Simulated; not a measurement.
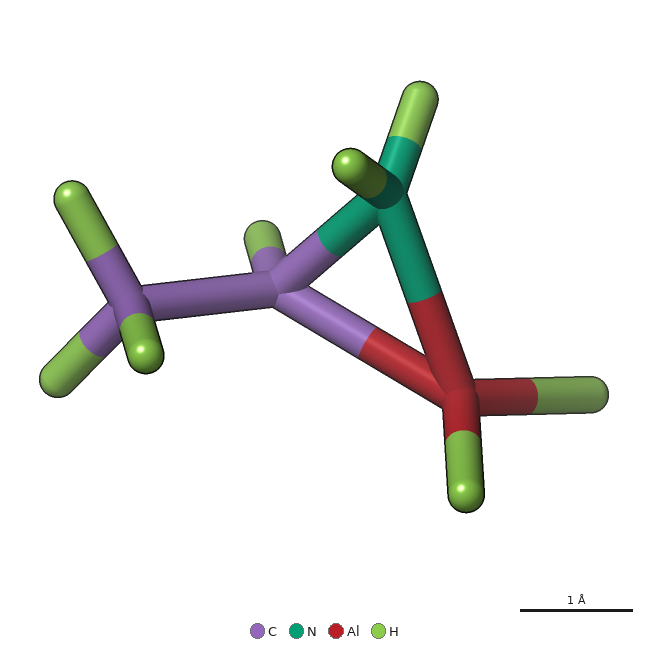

The structure as it stands in the input.

Input file:

```yaml
crystal:
  periodic: [false, false, false]
  atoms:
    - {symbol: C, position_ang: [-1.137196, 1.016965, 0.227211]}
    - {symbol: C, position_ang: [0.127314, 0.452051, -0.360497]}
    - {symbol: N, position_ang: [0.958652, -0.304564, 0.674976]}
    - {symbol: Al, position_ang: [0.430627, -1.402538, -0.909856]}
    - {symbol: H, position_ang: [-1.726885, 1.495804, -0.557626]}
    - {symbol: H, position_ang: [-0.949907, 1.768310, 1.006888]}
    - {symbol: H, position_ang: [-1.767564, 0.232843, 0.658931]}
    - {symbol: H, position_ang: [0.757516, 1.227024, -0.795900]}
    - {symbol: H, position_ang: [1.879934, 0.079452, 0.834576]}
    - {symbol: H, position_ang: [0.481105, -0.403698, 1.561837]}
    - {symbol: H, position_ang: [-0.660978, -2.476985, -0.480568]}
    - {symbol: H, position_ang: [1.684579, -1.740061, -1.826074]}
basis:
  gaussian: {orbitals: def2-SVP}
hamiltonian: {xc: {name: BLYP}, dispersion: d3bjatm}
md: {timestep: 1 fs, n_steps: 20, ensemble: nvt_langevin, temperature: 500, initial_velocities: maxwell_boltzmann, friction: 0.01, seed: 448}
```

It was started with:

```sh
dft run in.yaml --threads 2 --pin off --events-out ev --progress --plain --max-ram 4352MiB
```

Result (its end):

```
mean field -10283.30723910 eV, -377.9045707608 hartree, gradient 2.9e-5 eV, S^2 0.000000; 1 other end points of the search recorded, 0 dependent functions left out
the calculation of the forces begins
reference -10283.30758738 eV, -377.9045835598 hartree; 20, 20 occupied and 80, 80 virtual orbitals, 1145 factors
md step    20: t =    20.00 fs  T =   183.2 K  F+E_penalty+E_count = -10283.80461985 eV  E_kin = 0.284102 eV  (30 SCF iters, 3 dispersion substeps)
Total energy: -10283.80496812 eV, -377.9228619652 hartree
Atom 0 at    -1.127718     0.944367     0.282246 Å, force    -1.591882    -2.285953    -0.416935 eV/Å
Atom 1 at     0.087730     0.471113    -0.447177 Å, force     2.877237     0.239093     0.749811 eV/Å
Atom 2 at     0.823269    -0.360110     0.752155 Å, force    -0.214761    -0.983274     0.168407 eV/Å
Atom 3 at     0.494761    -1.386471    -0.944767 Å, force     0.267618    -0.312452    -0.461644 eV/Å
Atom 4 at    -1.890688     1.420501    -0.357942 Å, force     0.055440     0.365995     0.022751 eV/Å
Atom 5 at    -0.786225     1.539942     1.121755 Å, force    -0.461498     0.661630     0.764566 eV/Å
Atom 6 at    -1.674437    -0.080470     0.650827 Å, force     0.821290     2.159541    -0.376807 eV/Å
Atom 7 at     0.948381     1.191870    -0.603922 Å, force    -1.202746     0.263884    -0.520925 eV/Å
Atom 8 at     1.759083    -0.167619     1.160986 Å, force    -0.407688     0.448295    -0.470874 eV/Å
Atom 9 at     0.111658    -0.387770     1.496993 Å, force     0.485656    -0.390520     0.175964 eV/Å
Atom 10 at    -0.797448    -2.271328    -0.742020 Å, force    -0.069421    -0.367901    -0.015615 eV/Å
Atom 11 at     1.877400    -1.804587    -1.753015 Å, force    -0.559245     0.201662     0.381301 eV/Å
Dipole moment:     0.101073     0.429798     0.546887 e Å
```

The calculation finished and met its thresholds.

The run behind this (12 atoms in its input) took 23 s (wall time) on 2 threads of Intel Xeon Platinum 8581C. The host was shared with other jobs. The program was a development build.
